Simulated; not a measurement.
**Geometry relaxation, with input and output: LaBi (part 1 of 2)**

The run: geometry relaxation of LaBi (2 atoms in the cell). Method and program: DFT, PBEsol, PAW with the program's default frozen-core files, scalar-relativistic, no spin polarisation.

The structure was built on a prototype by a generator; it need not be a known phase. It belongs to a series of runs on one base structure; here: cell relaxed at zero pressure.

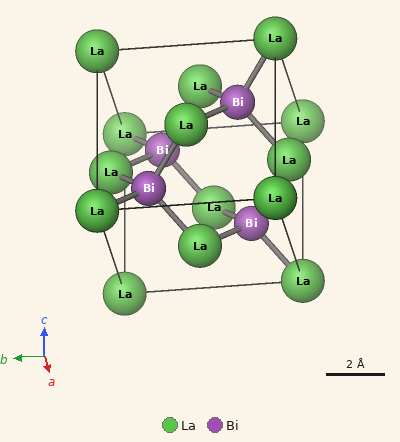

**Figure 1.** The starting structure (ball-and-stick view of the cell 4 times as large as that of the calculation, set on its symmetry axes, seen at an oblique angle). An atom can appear more than once, as a periodic image.

**Key numbers**

| quantity | value |
| --- | --- |
| outcome | converged |
| space group (tolerance 0.01 Å) | F-43m (216) |
| electrons treated | 26 |
| free energy | −18404.1439 eV |
| Fermi energy | 6.565 eV |
| pressure | 0.00 GPa |
| final volume | 97.14 Å³ |
| largest force (length of the vector) at the end | under 0.001 eV/Å |
| final cell | a = 5.160 Å, b = 5.160 Å, c = 5.160 Å, α = 60.00°, β = 60.00°, γ = 60.00° |
| hardware | 1 thread of Arm Neoverse V2, 112 GiB of memory available, shared host |
| wall time | 79 s |
| peak memory | 0.41 GiB |

**Remarks**

Spin–orbit coupling is left out, which matters for Bi.

**Input file**
```yaml
crystal:
  lattice:
    - [0.0, 3.107232506, 3.107232506]
    - [3.107232506, 0.0, 3.107232506]
    - [3.107232506, 3.107232506, 0.0]
  atoms:
    - { symbol: La, position: [0.0, 0.0, 0.0] }
    - { symbol: Bi, position: [0.25, 0.25, 0.25] }
kpoints:
  mp_grid: { grid: [11, 11, 11] }
scf:
  occupations: { method: fermi_dirac, width: 0.1 }
hamiltonian:
  xc: pbesol
  pseudopotentials: { kind: paw }
output:
  forces: true
  stress: true
  write_density: true
  write_potential: true
  elf: true
  volumetric_format: npy
relax:
  f_tol: 0.005
  max_steps: 40
  cell: {}
```

Command:
```bash
dft run input.yaml --threads 1 --pin off --max-ram 2048MiB --backend cpu --events-out ev --progress --plain --runs-dir out
```

**The program's output**
```
Engine: dft, aarch64-unknown-linux-gnu
Pseudopotentials: kind: paw
Pseudopotential: La, paw, valence charge 11, recommended cutoff 420 eV (normal), La.paw
Pseudopotential: Bi, paw, valence charge 15, recommended cutoff 420 eV (normal), Bi.paw
Functional definition: PBEsol
  exchange = pbesol_x
  correlation = pbesol_c
Crystal: 2 atoms, lattice volume = 60.000 Å³
Basis set: ecut = 420 eV, 1211 PW (Γ), exchange–correlation on 60×60×60 points (8 copies of the dense FFT grid, shifted against one another)
Bands: 17, of which v1, the nominal top of the filled ones, is band 13 counted from 1 (12 counted from 0)
Symmetry: 24 space group operations
Space group: F-43m (ITA 216), of the structure as read, at distance tolerance 3.9e-5 Å
k-points: 56 of 1331 (time reversal used)
Non-local potential: La, projectors of the file, l = 0: 3, l = 1: 2, l = 2: 2, l = 3: 3
Non-local potential: Bi, projectors of the file, l = 0: 2, l = 1: 2, l = 2: 2, l = 3: 2
PAW form: soft (Blöchl's): semilocal exchange-correlation on the pseudo side does not see the compensation charge
PAW frozen core: La, regenerated for the run's functional, and the local potential with it (the file was generated under x = pbe(κ = 0.804, μ = 0.2195149727645171), c = pbe(β = 0.06672455060314922))
PAW frozen core: Bi, regenerated for the run's functional, and the local potential with it (the file was generated under x = pbe(κ = 0.804, μ = 0.2195149727645171), c = pbe(β = 0.06672455060314922))
PAW one-centre angular grid: La, 590 points (default); XC on 64 Gauss nodes
PAW one-centre angular grid: Bi, 590 points (default); XC on 64 Gauss nodes
Initial density: superposition of atomic densities (neutral atoms: chi_scale 0, normalization atom), corrected by the library's trained network
Initial wavefunctions: pseudopotential atomic-orbital guess
Functional: x = pbesol(κ = 0.804, μ = 0.12345679012345678), c = pbesol(β = 0.046)
SCF iter   1: F=—  HF=-18400.965796 eV  |F-HF|=—  |Δ(HF+E_count)|=         —  Δρ=4.32e-3  dr2=1.22e-2  ethr=1.77e-3  ⟨swp⟩=4.6  Hψ=4188  notcnv=0
preconditioner: auto → none  [insulator: Δε(μ)=0.428 eV  Ē_g=16.727 eV  σ=0.100 eV  W_gap=0.79  n_scr=14 (ndim 8)  ℏωp=23.5 eV  f_vac=0.000  D(μ)=0.38/eV (n_scr^D=0)  ε∞_Penn≈3.0]
SCF iter   2: F=—  HF=-18400.963658 eV  |F-HF|=—  |Δ(HF+E_count)|=   2.14e-3  Δρ=1.56e-3  dr2=1.38e-3  ethr=4.70e-5  ⟨swp⟩=2.5  Hψ=2389  notcnv=0
SCF iter   3: F=—  HF=-18400.963559 eV  |F-HF|=—  |Δ(HF+E_count)|=   9.96e-5  Δρ=7.58e-4  dr2=1.70e-4  ethr=5.30e-6  ⟨swp⟩=2.1  Hψ=1541  notcnv=0
SCF iter   4: F=—  HF=-18400.963645 eV  |F-HF|=—  |Δ(HF+E_count)|=   8.65e-5  Δρ=2.55e-4  dr2=2.20e-5  ethr=6.53e-7  ⟨swp⟩=2.9  Hψ=1683  notcnv=0
SCF iter   5: F=—  HF=-18400.963666 eV  |F-HF|=—  |Δ(HF+E_count)|=   2.13e-5  Δρ=5.25e-5  dr2=7.88e-7  ethr=8.48e-8  ⟨swp⟩=2.3  Hψ=1317  notcnv=0
SCF iter   6: F=-18400.963667 eV  HF=-18400.963667 eV  |F-HF|=1.24e-8  |Δ(HF+E_count)|=   7.61e-7  Δρ=6.23e-6  dr2=9.57e-9  ethr=3.85e-10  ⟨swp⟩=10.0  Hψ=7457  notcnv=0
SCF 1 converged in 6 iterations: F = -18400.963667 eV  dr2 = 9.57e-9
  Residual-converged pass: ⟨swp⟩=1.1  Hψ=1190  notcnv=0  max |occ|·‖R‖ = 7.0e-9 eV (tolerance 1.0e-8 eV)  dr2=9.57e-9  dr2_onsite=1.06e-9  max |Δocc| = 3.8e-11
  greatest PAW one-centre occupation: 0.985 electrons in one spin orbital (limit 2), on the Bi atom at site 1 (counted from 0), in its partial waves of l = 2
relax step   1: F+E_penalty+E_count = -18400.96366710 eV  Δ(F+E_penalty+E_count) = +0.000e0 eV  max|allowed force component| = 3.238e-17 eV/Å  Δτ_max = 0.0000 Å  P = +41.090 GPa  Ω = 60.000 Å³  (6 SCF iters, dr2 threshold 1.00e-7 eV, accepted)
Crystal: 2 atoms, lattice volume = 69.210 Å³
Basis set: ecut = 420 eV, 1363 PW (Γ), exchange–correlation on 60×60×60 points (8 copies of the dense FFT grid, shifted against one another)
Initial density: handed on by an earlier stage of this run
Initial wavefunctions: those handed on with the density
iter 1 solved again at ethr=2.74e-4 eV; its pass at ethr=3.10e-3 eV (dr2=7.13e-2 eV) is discarded
SCF iter   1: F=—  HF=-18402.743428 eV  |F-HF|=—  |Δ(HF+E_count)|=         —  Δρ=7.16e-3  dr2=7.16e-2  ethr=2.74e-4  ⟨swp⟩=1.7  Hψ=8811  notcnv=0
preconditioner: auto → none  [insulator: Δε(μ)=0.774 eV  Ē_g=11.150 eV  σ=0.100 eV  W_gap=0.96  n_scr=14 (ndim 8)  ℏωp=16.7 eV  f_vac=0.014  D(μ)=0.07/eV (n_scr^D=0)  ε∞_Penn≈3.2]
SCF iter   2: F=—  HF=-18402.719725 eV  |F-HF|=—  |Δ(HF+E_count)|=   2.37e-2  Δρ=3.42e-3  dr2=9.22e-3  ethr=2.74e-4  ⟨swp⟩=3.7  Hψ=2071  notcnv=0
SCF iter   3: F=—  HF=-18402.717134 eV  |F-HF|=—  |Δ(HF+E_count)|=   2.59e-3  Δρ=1.29e-3  dr2=1.14e-3  ethr=3.55e-5  ⟨swp⟩=3.3  Hψ=1904  notcnv=0
SCF iter   4: F=—  HF=-18402.716899 eV  |F-HF|=—  |Δ(HF+E_count)|=   2.34e-4  Δρ=4.21e-4  dr2=1.06e-4  ethr=4.40e-6  ⟨swp⟩=2.0  Hψ=1233  notcnv=0
SCF iter   5: F=—  HF=-18402.716880 eV  |F-HF|=—  |Δ(HF+E_count)|=   1.96e-5  Δρ=7.24e-5  dr2=2.68e-6  ethr=4.07e-7  ⟨swp⟩=2.2  Hψ=1636  notcnv=0
SCF iter   6: F=-18402.716881 eV  HF=-18402.716881 eV  |F-HF|=2.05e-8  |Δ(HF+E_count)|=   1.07e-6  Δρ=8.12e-6  dr2=5.02e-8  ethr=7.69e-10  ⟨swp⟩=8.9  Hψ=8131  notcnv=0
SCF 2 converged in 6 iterations: F = -18402.716881 eV  dr2 = 5.02e-8
relax step   2: F+E_penalty+E_count = -18402.71688075 eV  Δ(F+E_penalty+E_count) = -1.753e0 eV  max|allowed force component| = 4.163e-17 eV/Å  Δτ_max = 0.0000 Å  P = +21.770 GPa  Ω = 69.210 Å³  energy of the carried Pulay correction = -1.197e-3 eV  (6 SCF iters, dr2 threshold 2.00e-7 eV, accepted)
Crystal: 2 atoms, lattice volume = 79.317 Å³
Basis set: ecut = 420 eV, 1471 PW (Γ), exchange–correlation on 60×60×60 points (8 copies of the dense FFT grid, shifted against one another)
iter 1 solved again at ethr=2.25e-4 eV; its pass at ethr=3.10e-3 eV (dr2=5.86e-2 eV) is discarded
SCF iter   1: F=—  HF=-18403.690018 eV  |F-HF|=—  |Δ(HF+E_count)|=         —  Δρ=5.86e-3  dr2=5.88e-2  ethr=2.25e-4  ⟨swp⟩=1.1  Hψ=9006  notcnv=0
preconditioner: auto → none  [insulator: Δε(μ)=1.048 eV  Ē_g=5.489 eV  σ=0.100 eV  W_gap=0.99  n_scr=14 (ndim 8)  ℏωp=11.8 eV  f_vac=0.035  D(μ)=0.02/eV (n_scr^D=0)  ε∞_Penn≈5.6]
SCF iter   2: F=—  HF=-18403.674328 eV  |F-HF|=—  |Δ(HF+E_count)|=   1.57e-2  Δρ=3.11e-3  dr2=1.03e-2  ethr=2.25e-4  ⟨swp⟩=4.2  Hψ=2197  notcnv=0
SCF iter   3: F=—  HF=-18403.672078 eV  |F-HF|=—  |Δ(HF+E_count)|=   2.25e-3  Δρ=1.20e-3  dr2=1.34e-3  ethr=3.96e-5  ⟨swp⟩=3.2  Hψ=1989  notcnv=0
SCF iter   4: F=—  HF=-18403.672101 eV  |F-HF|=—  |Δ(HF+E_count)|=   2.23e-5  Δρ=3.58e-4  dr2=9.04e-5  ethr=5.15e-6  ⟨swp⟩=2.1  Hψ=1218  notcnv=0
SCF iter   5: F=—  HF=-18403.672074 eV  |F-HF|=—  |Δ(HF+E_count)|=   2.71e-5  Δρ=7.17e-5  dr2=2.78e-6  ethr=3.48e-7  ⟨swp⟩=2.1  Hψ=1685  notcnv=0
SCF iter   6: F=-18403.672075 eV  HF=-18403.672075 eV  |F-HF|=2.30e-8  |Δ(HF+E_count)|=   1.74e-6  Δρ=8.25e-6  dr2=7.36e-8  ethr=7.69e-10  ⟨swp⟩=9.3  Hψ=8653  notcnv=0
SCF 3 converged in 6 iterations: F = -18403.672075 eV  dr2 = 7.36e-8
relax step   3: F+E_penalty+E_count = -18403.67207548 eV  Δ(F+E_penalty+E_count) = -9.552e-1 eV  max|allowed force component| = 4.626e-18 eV/Å  Δτ_max = 0.0000 Å  P = +9.647 GPa  Ω = 79.317 Å³  energy of the carried Pulay correction = -2.331e-3 eV  (6 SCF iters, dr2 threshold 2.00e-7 eV, accepted)
Crystal: 2 atoms, lattice volume = 89.705 Å³
Basis set: ecut = 420 eV, 1807 PW (Γ), exchange–correlation on 60×60×60 points (8 copies of the dense FFT grid, shifted against one another)
iter 1 solved again at ethr=1.70e-4 eV; its pass at ethr=3.10e-3 eV (dr2=4.42e-2 eV) is discarded
SCF iter   1: F=—  HF=-18404.044277 eV  |F-HF|=—  |Δ(HF+E_count)|=         —  Δρ=4.65e-3  dr2=4.41e-2  ethr=1.70e-4  ⟨swp⟩=1.0  Hψ=8830  notcnv=0
preconditioner: auto → none  [insulator: Δε(μ)=1.222 eV  Ē_g=5.155 eV  σ=0.100 eV  W_gap=1.00  n_scr=14 (ndim 8)  ℏωp=11.1 eV  f_vac=0.061  D(μ)=0.01/eV (n_scr^D=0)  ε∞_Penn≈5.6]
SCF iter   2: F=—  HF=-18404.034801 eV  |F-HF|=—  |Δ(HF+E_count)|=   9.48e-3  Δρ=2.77e-3  dr2=1.03e-2  ethr=1.69e-4  ⟨swp⟩=4.8  Hψ=2395  notcnv=0
SCF iter   3: F=—  HF=-18404.032774 eV  |F-HF|=—  |Δ(HF+E_count)|=   2.03e-3  Δρ=1.09e-3  dr2=1.35e-3  ethr=3.97e-5  ⟨swp⟩=3.9  Hψ=2063  notcnv=0
SCF iter   4: F=—  HF=-18404.032902 eV  |F-HF|=—  |Δ(HF+E_count)|=   1.28e-4  Δρ=3.01e-4  dr2=7.13e-5  ethr=5.18e-6  ⟨swp⟩=2.0  Hψ=1221  notcnv=0
SCF iter   5: F=—  HF=-18404.032913 eV  |F-HF|=—  |Δ(HF+E_count)|=   1.09e-5  Δρ=6.08e-5  dr2=2.69e-6  ethr=2.74e-7  ⟨swp⟩=2.1  Hψ=1689  notcnv=0
SCF iter   6: F=-18404.032915 eV  HF=-18404.032915 eV  |F-HF|=3.92e-8  |Δ(HF+E_count)|=   1.85e-6  Δρ=7.30e-6  dr2=5.50e-8  ethr=7.69e-10  ⟨swp⟩=9.5  Hψ=8717  notcnv=0
SCF 4 converged in 6 iterations: F = -18404.032915 eV  dr2 = 5.50e-8
  greatest PAW one-centre occupation: 0.986 electrons in one spin orbital (limit 2), on the Bi atom at site 1 (counted from 0), in its partial waves of l = 2
relax step   4: F+E_penalty+E_count = -18404.03291469 eV  Δ(F+E_penalty+E_count) = -3.608e-1 eV  max|allowed force component| = 2.313e-17 eV/Å  Δτ_max = 0.0000 Å  P = +2.061 GPa  Ω = 89.705 Å³  energy of the carried Pulay correction = -3.340e-3 eV  (6 SCF iters, dr2 threshold 2.00e-7 eV, accepted)
Crystal: 2 atoms, lattice volume = 93.011 Å³
Basis set: ecut = 420 eV, 1837 PW (Γ), exchange–correlation on 60×60×60 points (8 copies of the dense FFT grid, shifted against one another)
iter 1 solved again at ethr=1.02e-5 eV; its pass at ethr=3.10e-3 eV (dr2=2.64e-3 eV) is discarded
SCF iter   1: F=—  HF=-18404.056479 eV  |F-HF|=—  |Δ(HF+E_count)|=         —  Δρ=1.27e-3  dr2=3.35e-3  ethr=1.02e-5  ⟨swp⟩=3.1  Hψ=8766  notcnv=0
preconditioner: auto → none  [insulator: Δε(μ)=1.193 eV  Ē_g=4.949 eV  σ=0.100 eV  W_gap=0.99  n_scr=14 (ndim 8)  ℏωp=10.9 eV  f_vac=0.046  D(μ)=0.01/eV (n_scr^D=0)  ε∞_Penn≈5.8]
SCF iter   2: F=—  HF=-18404.055809 eV  |F-HF|=—  |Δ(HF+E_count)|=   6.70e-4  Δρ=7.86e-4  dr2=8.46e-4  ethr=1.02e-5  ⟨swp⟩=3.2  Hψ=2164  notcnv=0
SCF iter   3: F=—  HF=-18404.055638 eV  |F-HF|=—  |Δ(HF+E_count)|=   1.71e-4  Δρ=3.17e-4  dr2=1.08e-4  ethr=3.25e-6  ⟨swp⟩=3.0  Hψ=1807  notcnv=0
SCF iter   4: F=—  HF=-18404.055667 eV  |F-HF|=—  |Δ(HF+E_count)|=   2.91e-5  Δρ=7.80e-5  dr2=5.17e-6  ethr=4.17e-7  ⟨swp⟩=2.0  Hψ=1130  notcnv=0
SCF iter   5: F=-18404.055668 eV  HF=-18404.055668 eV  |F-HF|=4.24e-8  |Δ(HF+E_count)|=   1.34e-6  Δρ=1.25e-5  dr2=1.90e-7  ethr=7.69e-10  ⟨swp⟩=9.2  Hψ=8789  notcnv=0
SCF 5 converged in 5 iterations: F = -18404.055668 eV  dr2 = 1.90e-7
relax step   5: F+E_penalty+E_count = -18404.05566805 eV  Δ(F+E_penalty+E_count) = -2.275e-2 eV  max|allowed force component| = 1.156e-17 eV/Å  Δτ_max = 0.0000 Å  P = +0.204 GPa  Ω = 93.011 Å³  energy of the carried Pulay correction = -3.633e-3 eV  (5 SCF iters, dr2 threshold 2.00e-7 eV, accepted)
Crystal: 2 atoms, lattice volume = 93.389 Å³
iter 1 solved again at ethr=1.44e-7 eV; its pass at ethr=3.10e-3 eV (dr2=3.75e-5 eV) is discarded
SCF iter   1: F=—  HF=-18404.055884 eV  |F-HF|=—  |Δ(HF+E_count)|=         —  Δρ=1.45e-4  dr2=4.15e-5  ethr=1.44e-7  ⟨swp⟩=3.4  Hψ=8454  notcnv=0
preconditioner: auto → none  [insulator: Δε(μ)=1.177 eV  Ē_g=4.901 eV  σ=0.100 eV  W_gap=0.99  n_scr=14 (ndim 8)  ℏωp=10.9 eV  f_vac=0.037  D(μ)=0.02/eV (n_scr^D=0)  ε∞_Penn≈5.9]
SCF iter   2: F=—  HF=-18404.055882 eV  |F-HF|=—  |Δ(HF+E_count)|=   2.23e-6  Δρ=9.02e-5  dr2=1.09e-5  ethr=1.44e-7  ⟨swp⟩=3.0  Hψ=1996  notcnv=0
SCF iter   3: F=—  HF=-18404.055880 eV  |F-HF|=—  |Δ(HF+E_count)|=   1.92e-6  Δρ=3.72e-5  dr2=1.53e-6  ethr=4.18e-8  ⟨swp⟩=3.0  Hψ=1814  notcnv=0
SCF iter   4: F=-18404.055880 eV  HF=-18404.055880 eV  |F-HF|=1.93e-8  |Δ(HF+E_count)|=   1.63e-7  Δρ=1.04e-5  dr2=9.64e-8  ethr=4.00e-10  ⟨swp⟩=8.9  Hψ=7736  notcnv=0
SCF 6 converged in 4 iterations: F = -18404.055880 eV  dr2 = 9.64e-8
relax step   6: F+E_penalty+E_count = -18404.05587979 eV  Δ(F+E_penalty+E_count) = -2.117e-4 eV  max|allowed force component| = 9.252e-18 eV/Å  Δτ_max = 0.0000 Å  P = +0.003 GPa  Ω = 93.389 Å³  energy of the carried Pulay correction = -3.666e-3 eV  (4 SCF iters, dr2 threshold 1.04e-7 eV, accepted)
Basis set: ecut = 420 eV, 1837 PW (Γ), exchange–correlation on 72×72×72 points (8 copies of the dense FFT grid, shifted against one another)
Initial wavefunctions: pseudopotential atomic-orbital guess (no wavefunctions were taken with the density)
iter 1 solved again at ethr=2.41e-6 eV; its pass at ethr=3.10e-3 eV (dr2=6.26e-4 eV) is discarded
SCF iter   1: F=—  HF=-18404.122808 eV  |F-HF|=—  |Δ(HF+E_count)|=         —  Δρ=2.00e-3  dr2=4.73e-4  ethr=2.41e-6  ⟨swp⟩=3.1  Hψ=6978  notcnv=0
preconditioner: auto → none  [insulator: Δε(μ)=1.181 eV  Ē_g=4.888 eV  σ=0.100 eV  W_gap=0.99  n_scr=14 (ndim 8)  ℏωp=10.9 eV  f_vac=0.037  D(μ)=0.02/eV (n_scr^D=0)  ε∞_Penn≈5.9]
SCF iter   2: F=—  HF=-18404.126979 eV  |F-HF|=—  |Δ(HF+E_count)|=   4.17e-3  Δρ=9.46e-4  dr2=6.94e-5  ethr=1.82e-6  ⟨swp⟩=2.1  Hψ=1622  notcnv=0
SCF iter   3: F=—  HF=-18404.128267 eV  |F-HF|=—  |Δ(HF+E_count)|=   1.29e-3  Δρ=3.06e-4  dr2=8.55e-6  ethr=2.67e-7  ⟨swp⟩=2.0  Hψ=1190  notcnv=0
SCF iter   4: F=—  HF=-18404.128419 eV  |F-HF|=—  |Δ(HF+E_count)|=   1.52e-4  Δρ=3.60e-5  dr2=1.13e-6  ethr=3.29e-8  ⟨swp⟩=2.5  Hψ=1691  notcnv=0
SCF iter   5: F=—  HF=-18404.128419 eV  |F-HF|=—  |Δ(HF+E_count)|=   5.55e-8  Δρ=1.37e-5  dr2=8.85e-8  ethr=4.35e-9  ⟨swp⟩=2.1  Hψ=1591  notcnv=0
SCF iter   6: F=—  HF=-18404.128419 eV  |F-HF|=—  |Δ(HF+E_count)|=   1.97e-7  Δρ=3.23e-6  dr2=3.22e-9  ethr=3.40e-10  ⟨swp⟩=2.0  Hψ=1355  notcnv=0
SCF iter   7: F=—  HF=-18404.128419 eV  |F-HF|=—  |Δ(HF+E_count)|=   1.16e-8  Δρ=4.39e-7  dr2=6.44e-11  ethr=1.24e-11  ⟨swp⟩=2.1  Hψ=1621  notcnv=0
SCF iter   8: F=-18404.128419 eV  HF=-18404.128419 eV  |F-HF|=7.28e-12  |Δ(HF+E_count)|=  2.04e-10  Δρ=3.45e-8  dr2=6.16e-13  ethr=1.00e-12  ⟨swp⟩=6.9  Hψ=5011  notcnv=0
SCF 7 converged in 8 iterations: F = -18404.128419 eV  dr2 = 6.16e-13
relax step   7: F+E_penalty+E_count = -18404.12841928 eV  Δ(F+E_penalty+E_count) = -7.254e-2 eV  max|allowed force component| = 1.156e-17 eV/Å  Δτ_max = 0.0000 Å  P = +1.372 GPa  Ω = 93.389 Å³  stress off target by 1.37e0 GPa  SCF on the basis re-selected at this cell (its energy is not comparable with the rows above)  (8 SCF iters)
basis re-selected at this cell: Δ(F+E_penalty+E_count) = -7.254e-2 eV, ΔP = +1.369 GPa vs the last step (what re-selecting the basis moved, of the pressure what is left beyond the Pulay correction that the steps carried, after the strain that the cell walked since its last selection, with what the two solves' SCF thresholds leave and, on support functions, any second-order correction that the steps lacked; it is no measure of the basis error at this ecutwfc). The dense FFT grid was sized anew with the basis: this SCF ran on 36×36×36 points, the steps before it on 30×30×30, so part of this shift can come from that change (see relax.cell in the input reference). This SCF's stress stands 1.37e0 GPa from its target on what of the cell is left free (relax.cell.stress_tol is 5.00e-2 GPa) and its largest allowed force component is 1.16e-17 eV/Å (relax.f_tol is 5.00e-3 eV/Å): not within both, so this SCF does not close the relaxation
Crystal: 2 atoms, lattice volume = 95.990 Å³
Basis set: ecut = 420 eV, 1893 PW (Γ), exchange–correlation on 72×72×72 points (8 copies of the dense FFT grid, shifted against one another)
iter 1 solved again at ethr=5.98e-6 eV; its pass at ethr=3.10e-3 eV (dr2=1.56e-3 eV) is discarded
SCF iter   1: F=—  HF=-18404.142878 eV  |F-HF|=—  |Δ(HF+E_count)|=         —  Δρ=9.30e-4  dr2=1.98e-3  ethr=5.98e-6  ⟨swp⟩=2.2  Hψ=8387  notcnv=0
preconditioner: auto → none  [insulator: Δε(μ)=1.223 eV  Ē_g=4.844 eV  σ=0.100 eV  W_gap=1.00  n_scr=14 (ndim 8)  ℏωp=10.7 eV  f_vac=0.050  D(μ)=0.01/eV (n_scr^D=0)  ε∞_Penn≈5.9]
SCF iter   2: F=—  HF=-18404.142492 eV  |F-HF|=—  |Δ(HF+E_count)|=   3.86e-4  Δρ=5.79e-4  dr2=5.43e-4  ethr=5.98e-6  ⟨swp⟩=2.6  Hψ=1755  notcnv=0
SCF iter   3: F=—  HF=-18404.142375 eV  |F-HF|=—  |Δ(HF+E_count)|=   1.16e-4  Δρ=2.12e-4  dr2=6.13e-5  ethr=2.09e-6  ⟨swp⟩=2.8  Hψ=1746  notcnv=0
SCF iter   4: F=—  HF=-18404.142380 eV  |F-HF|=—  |Δ(HF+E_count)|=   4.31e-6  Δρ=5.80e-5  dr2=3.32e-6  ethr=2.36e-7  ⟨swp⟩=2.0  Hψ=1150  notcnv=0
SCF iter   5: F=-18404.142380 eV  HF=-18404.142380 eV  |F-HF|=1.05e-7  |Δ(HF+E_count)|=   4.72e-7  Δρ=1.29e-5  dr2=1.46e-7  ethr=7.69e-10  ⟨swp⟩=8.4  Hψ=7989  notcnv=0
SCF 8 converged in 5 iterations: F = -18404.142380 eV  dr2 = 1.46e-7
relax step   8: F+E_penalty+E_count = -18404.14238032 eV  Δ(F+E_penalty+E_count) = -1.396e-2 eV  max|allowed force component| = 3.007e-17 eV/Å  Δτ_max = 0.0000 Å  P = +0.392 GPa  Ω = 95.990 Å³  energy of the carried Pulay correction = -1.714e-4 eV  (5 SCF iters, dr2 threshold 2.00e-7 eV, accepted)
```
